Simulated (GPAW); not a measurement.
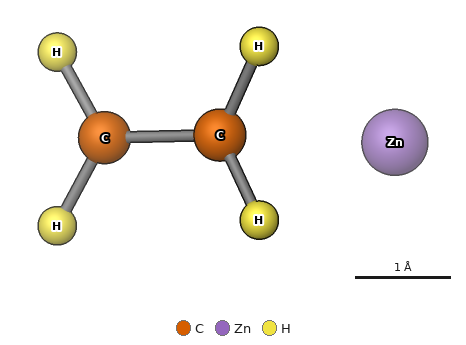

**Figure 1.** The structure as given in the input (ball-and-stick view, seen on its broad side). Sticks mark near contacts. Bond lengths as drawn: C–C 1.34 Å and C–H 1.08 Å.

**Atomisation calculation, with input and output: C2H4Zn**

C2H4Zn, computed with PBE/plane waves, scalar-relativistic datasets (GPAW 26.7.0).

The geometry comes from this level: GFN2-xTB.

## The input (run.py)
```python
from ase import Atoms
from gpaw import GPAW, PW

# Structure
molecule = Atoms(['C', 'C', 'Zn', 'H', 'H', 'H', 'H'],
    positions=[[ -0.733150,   0.316100,  -0.501700],
               [  0.343150,   0.254350,   0.294920],
               [  1.215540,  -2.004440,   0.609900],
               [ -1.731100,   0.196810,  -0.115120],
               [ -0.641550,   0.411870,  -1.570410],
               [  0.228600,   0.303320,   1.368650],
               [  1.318510,   0.521990,  -0.086230]])
molecule.center(vacuum=4.5)

# DFT calculator
calculator = GPAW(mode=PW(600), maxiter=100, symmetry='off', xc='PBE', txt='run.txt')
molecule.calc = calculator

e = molecule.get_potential_energy()
e_mol = {'PBE': e}

# Spin-polarised atoms
e_atom = {}
for symbol in sorted(set(molecule.symbols)):
    atom = Atoms(symbol, cell=molecule.cell, pbc=molecule.pbc)
    atom.center()
    atom.calc = GPAW(mode=PW(600),
                     xc='PBE',
                     maxiter=150,
                     symmetry='off',
                     hund=True,
                     txt=f'{symbol}_atom.txt')
    e = atom.get_potential_energy()
    e_atom[symbol] = {'PBE': e}

atomisation = {xc: sum(e_atom[x][xc] for x in molecule.symbols) - e_mol[xc] for xc in e_mol}
for xc, de in atomisation.items():
    print(f'{xc:32} {de:9.3f} eV')
```

Run on 1 thread of Arm Neoverse V2, 24 GiB of memory available, shared host.

Run as:
```bash
python3 run.py
```

## What the program printed
```
PBE                                 24.489 eV
```

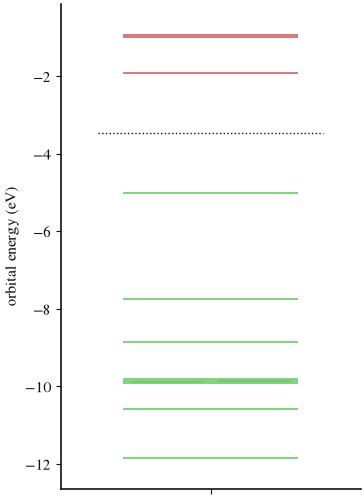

**Figure 2.** Orbital energies near the frontier; the dotted line parts filled from empty levels, and levels within 0.02 eV of each other stand side by side. Highest filled −5.02 eV, lowest empty −1.91 eV, 3.11 eV apart.

## Summary

```json
{"quantity": "outcome", "value": "converged"}
{"quantity": "energy relative to the program's reference atoms", "value": "−31.7409 eV"}
{"quantity": "atomisation energy", "value": "24.489 eV"}
{"quantity": "HOMO", "value": "−5.02 eV"}
{"quantity": "LUMO", "value": "−1.91 eV"}
{"quantity": "dipole moment", "value": "1.35 D"}
{"quantity": "wall time", "value": "67 s"}
{"quantity": "peak memory", "value": "1.3 GiB"}
```
